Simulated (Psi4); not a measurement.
**C2H5NS (SMILES CC(=N)S): wB97M-V/cc-pVDZ**

Aim: the energy change on altering one bond length of C2H5NS at wB97M-V/cc-pVDZ, from 2 runs. 

The results are computed with Psi4 1.11.

## Step 1: The system as given

C2H5NS has 9 atoms, charge 0, and is taken as a singlet. SMILES: `CC(=N)S`. The shape is that of a PBE0-D4/def2-TZVP optimisation.

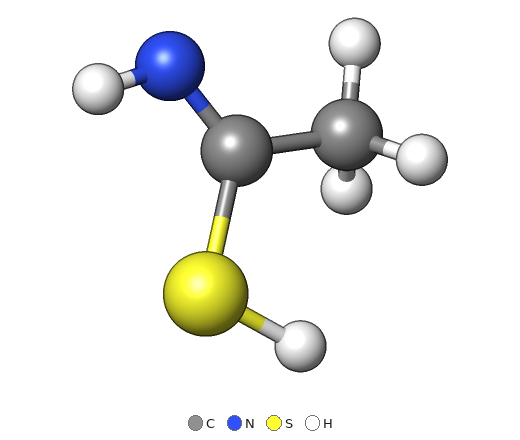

The structure, seen from a chosen angle (carbon grey, nitrogen blue, sulfur yellow, hydrogen white).

## Step 2: A single-point energy at wB97M-V/cc-pVDZ

input.inp reads:

```
memory 1600 mb

molecule molecule1 {
  0 1
  C
  C 1 1.494251
  N 2 1.262044 1 121.07247
  S 2 1.780596 3 122.24244 1 -179.99166
  H 1 1.092752 2 110.60105 3 -120.44911
  H 1 1.092818 5 107.76417 2 120.99201
  H 1 1.088853 5 109.48811 6 118.99761
  H 3 1.018853 2 112.93399 1 -179.99152
  H 4 1.341658 2 97.75371 3 -179.95637
  symmetry c1
  no_reorient
  no_com
}

set {
  basis cc-pVDZ
  puream true
  e_convergence 1e-09
  d_convergence 1e-08
  scf_type pk
  dft_radial_points 99
  dft_spherical_points 590
}

energy("wb97m-v")
```

Launch:

```bash
psi4 input.inp input.out -n 1
```

input.out:

```text
Psi4 1.11 release

   => Loading Basis Set <=

    Name: CC-PVDZ
    Role: ORBITAL
    Keyword: BASIS

         ---------------------------------------------------------
                                   SCF
                              RKS Reference
                        1 Threads,   1525 MiB Core
         ---------------------------------------------------------

  ==> Geometry <==

    Molecular point group: c1
    Full point group: C1

    Geometry (in Angstrom), charge = 0, multiplicity = 1:

       Center              X                  Y                   Z               Mass
    ------------   -----------------  -----------------  -----------------  -----------------
         C           -0.000075478531    -0.495327062211    -1.660511081682    12.000000000000
         C           -0.000075478531    -0.495327062211    -0.166260081682    12.000000000000
         N           -0.000075478531    -1.576286898976     0.485108392559    14.003074004430
[... 5 lines of this table left out ...]
         H           -0.000949526678     1.854356486098    -0.473124558327     1.007825032230

  Running in c1 symmetry.

  Rotational constants: A =      0.32205  B =      0.16484  C =      0.11130 [cm^-1]
  Rotational constants: A =   9654.88123  B =   4941.89255  C =   3336.55674 [MHz]
  Nuclear repulsion =  154.765714573151485

[... 130 lines left out ...]
                        Total Energy        Delta E     RMS |[F,P]|
[... 2 lines left out ...]
   @RKS iter   1:  -531.87029734101554   -3.09331e-01   7.31890e-03 ADIIS/DIIS
[... 1 line left out ...]
   @RKS iter   3:  -532.06711298616869   -1.63945e-01   1.10047e-03 ADIIS/DIIS
[... 1 line left out ...]
   @RKS iter   5:  -532.07203162805581   -5.91180e-04   1.04184e-04 ADIIS/DIIS
[... 1 line left out ...]
   @RKS iter   7:  -532.07211332059046   -1.21340e-05   1.13727e-05 DIIS
[... 1 line left out ...]
   @RKS iter   9:  -532.07211467336174   -1.03012e-07   6.89089e-07 DIIS
[... 1 line left out ...]
   @RKS iter  11:  -532.07211467822208   -2.34991e-10   3.24175e-08 DIIS
[... 1 line left out ...]
  Energy and wave function converged.
[... 27 lines left out ...]
    Final Occupation by Irrep:
              A
    DOCC [    20 ]
    NA   [    20 ]
    NB   [    20 ]

  @RKS Final Energy:  -532.07211467823606

   => Energetics <=

    Nuclear Repulsion Energy =            154.7657145731514845
    One-Electron Energy =               -1036.8106430683083090
    Two-Electron Energy =                 383.2794125801809741
    DFT Exchange-Correlation Energy =     -33.4664076210031922
    Empirical Dispersion Energy =           0.0000000000000000
    VV10 Nonlocal Energy =                  0.1598088577429199
    Total Energy =                       -532.0721146782360620

Computation Completed

Properties will be evaluated at   0.000000,   0.000000,   0.000000 [a0]

Properties computed using the SCF density matrix

 Multipole Moments:

 ------------------------------------------------------------------------------------
     Multipole            Electronic (a.u.)      Nuclear  (a.u.)        Total (a.u.)
 ------------------------------------------------------------------------------------

 L = 1.  Multiply by 2.5417464519 to convert [e a0] to [Debye]
 Dipole X            :          0.0011314           -0.0016026           -0.0004713
 Dipole Y            :          1.5657697           -0.9602846            0.6054852
 Dipole Z            :          4.3058803           -4.7493867           -0.4435064
 Magnitude           :                                                    0.7505401

 ------------------------------------------------------------------------------------

	total time  =        158 seconds =       2.63 minutes

    Psi4 run time: 0:02:37.90
```

Run time: 2.7 min. Hardware: 1 thread of Intel Xeon Platinum 8488C (Sapphire Rapids), shared host; peak memory 1.2 GiB.

## Step 3: The distorted shape

run.py reads:

```python
import numpy as np
from ase.calculators.psi4 import Psi4
from ase import Atoms

a = Atoms(['C', 'C', 'N', 'S', 'H', 'H', 'H', 'H', 'H'], positions=[
    [1.188554, 0.857500, -0.947054],
    [0.605054, -0.488500, -0.663154],
    [1.020354, -1.518200, -1.263154],
    [-1.341500, -0.591100, 1.162800],
    [1.618054, 1.289500, -0.039854],
    [0.417554, 1.541900, -1.309554],
    [1.965554, 0.752900, -1.702654],
    [0.537054, -2.367600, -0.975054],
    [-1.380200, 0.716700, 1.459800],
])
calc = Psi4(atoms=a, method='wb97m-v', basis='cc-pVDZ', memory='1600MB', num_threads=1, charge=0, multiplicity=1, label='c2h5ns')
calc.psi4.set_options({'puream': True, 'e_convergence': 1e-09, 'd_convergence': 1e-08, 'scf_type': 'pk', 'dft_radial_points': 99, 'dft_spherical_points': 590})
a.calc = calc

print(f'energy: {a.get_potential_energy():.6f} eV')
```

Launch:

```bash
python run.py
```

c2h5ns.dat (excerpt; [...] marks lines left out):

```text
[...]
  Running in c1 symmetry.
[...]
  Nuclear repulsion =  132.842180094251120
[...]
   @RKS iter   2:  -531.84366751205721   -2.19943e-02   6.79522e-03 ADIIS/DIIS
[...]
   @RKS iter  12:  -531.98991850010634   -5.33191e-11   1.73210e-08 DIIS
[...]
  @RKS Final Energy:  -531.98991850011180
   => Energetics <=
    Nuclear Repulsion Energy =            132.8421800942511197
    One-Electron Energy =                -993.0589520289203165
    Two-Electron Energy =                 361.3879363341171711
    DFT Exchange-Correlation Energy =     -33.3230409531236162
    Empirical Dispersion Energy =           0.0000000000000000
    VV10 Nonlocal Energy =                  0.1619580535637531
    Total Energy =                       -531.9899185001117985
[...]
 Multipole Moments:
 ------------------------------------------------------------------------------------
     Multipole            Electronic (a.u.)      Nuclear  (a.u.)        Total (a.u.)
 ------------------------------------------------------------------------------------
 L = 1.  Multiply by 2.5417464519 to convert [e a0] to [Debye]
 Dipole X            :         -2.4398371            3.1668709            0.7270338
 Dipole Y            :         -3.3782769            3.9227720            0.5444951
 Dipole Z            :          1.6391157           -2.2204014           -0.5812856
 Magnitude           :                                                    1.0783998
[...]
```

Standard output:

```text
energy: -14476.183033 eV
```

Wall time 2.8 min (1 thread of Intel Xeon Platinum 8488C (Sapphire Rapids), shared host); peak memory 1.2 GiB.

## Step 4: Summary of results

Level: wB97M-V/cc-pVDZ.

| quantity | value |
| --- | --- |
| first shape: total energy | -532.07211 Eh |
| first shape: dipole moment | 1.91 D |
| first shape: HOMO energy | -9.33 eV |
| first shape: LUMO energy | 2.40 eV |
| first shape: HOMO–LUMO gap | 11.73 eV |
| distorted shape: total energy | -531.98992 Eh |
| distorted shape: dipole moment | 2.74 D |
| distorted shape: HOMO energy | -8.62 eV |
| distorted shape: LUMO energy | -0.77 eV |
| distorted shape: HOMO–LUMO gap | 7.85 eV |
| energy change with the C2–S4 bond stretched from 1.781 to 2.671 Å | 2.237 eV |

**Reading.** One bond (distorted shape) is far stretched, which a spin-restricted single reference describes badly; a broken-symmetry solution may lie lower. With the C2–S4 bond stretched from 1.781 to 2.671 Å the energy rises by 2.24 eV (216 kJ/mol). The first shape isn't relaxed at this level, so the change isn't measured from a minimum. A restricted reference can't describe the breaking bond well at this length.
